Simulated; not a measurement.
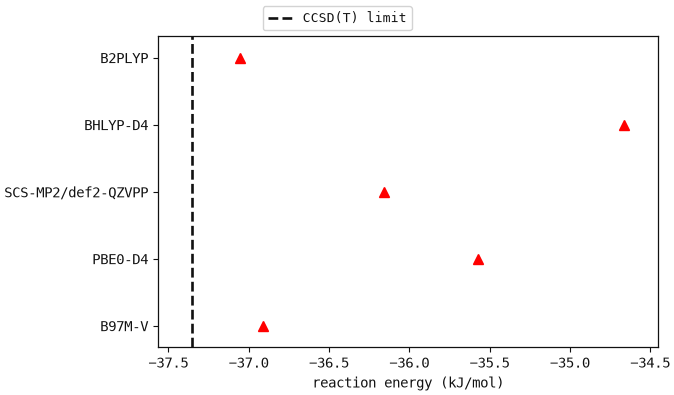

Electronic reaction energy of CH₇BOSSi (CSBO[SiH3]) + C₂H₉BSi (CB(C)[SiH3]) → CH₇BSSi (CSB[SiH3]) + C₂H₉BOSi (CB(C)O[SiH3]) (SMILES in brackets) at several levels (functionals in def2-TZVPP unless a basis is named), isolated molecules at PBE0-D4 triple-zeta geometries, minima by their frequencies, no zero-point or thermal terms. The line is frozen-core CCSD(T) at the basis limit (MP2 extrapolated from triple and quadruple zeta, plus CCSD(T) less MP2 in a smaller set). B2PLYP holds a correlation term that converges slowly with the basis, so part of the distance to the limit is basis error. No dispersion term is added to B2PLYP. The distance of SCS-MP2/def2-QZVPP to the limit includes basis error.

What range do the values span, the line included?

From −37.4 kJ/mol (CCSD(T) limit) to −34.7 kJ/mol (BHLYP-D4).

What do zero-point energy and temperature add?

Zero-point change 1.4 kJ/mol; at 298.15 K and 1 bar the CCSD(T) limit plus thermal terms gives an enthalpy of reaction of −36.3 and a free energy of −34.2 kJ/mol (harmonic PBE0-D4 modes, ideal gas).

Known limits of this run: one conformer of each flexible molecule.
